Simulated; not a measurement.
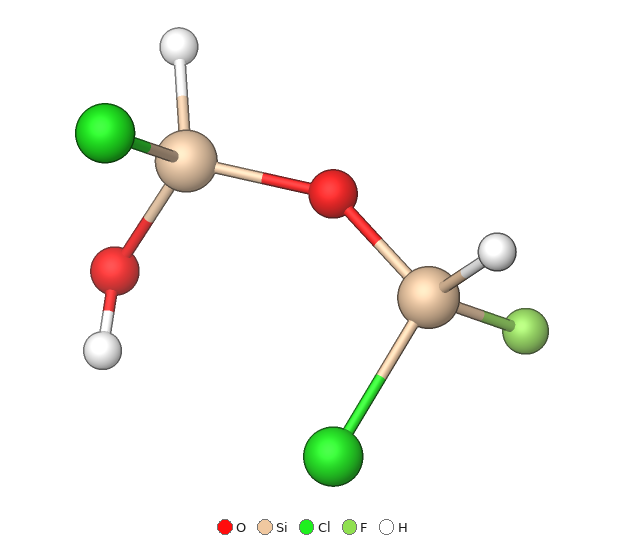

The computed structure is the end point of a PBE0-D4/def2-TZVP optimisation. No frequency run is at hand to confirm it as a minimum. Program: an electronic-structure code.

Tabulate HOMO energy (eV), HOMO–LUMO gap (eV) at these levels: B3LYP-D4/def2-TZVPP; PBE-D4/def2-TZVPP; PBE0-D4/def2-TZVPP; r2SCAN-D4/def2-TZVPP; ωB97M-V/def2-TZVPP; ωB97X-V/def2-TZVPP.

```csv
level,HOMO energy (eV),HOMO–LUMO gap (eV)
B3LYP-D4/def2-TZVPP,−9.11,9.35
PBE-D4/def2-TZVPP,−7.86,7.51
PBE0-D4/def2-TZVPP,−9.40,9.96
r2SCAN-D4/def2-TZVPP,−8.26,8.45
ωB97M-V/def2-TZVPP,−11.72,13.86
ωB97X-V/def2-TZVPP,−11.86,14.40
```

Cost: 6 timed runs behind this needed 2.7 to 3.7 s of wall time each (median 3.1 s), on one NVIDIA H100 GPU, with 2 threads of AMD EPYC 7R13. Shared hosts and GPUs; development build.
